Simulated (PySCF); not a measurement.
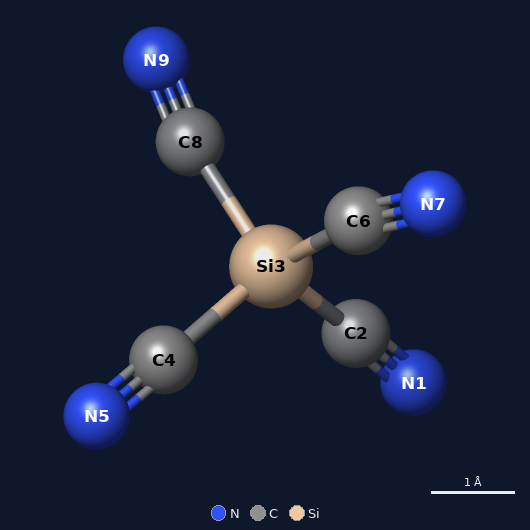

Geometry: a distorted geometry made from a computed GFN2-xTB structure, not a minimum.

Give the bond lengths.

```tsv
bond	length (Å)	order
N1–C2	1.167	triple
C2–Si3	1.859	single
Si3–C4	1.912	single
Si3–C6	1.934	single
Si3–C8	1.906	single
C4–N5	1.142	triple
C6–N7	1.170	triple
C8–N9	1.128	triple
```

The PBE0/pcSseg-1 NMR shielding run behind this (9 atoms in its input) took 26 s (wall time) on one thread (processor not recorded).
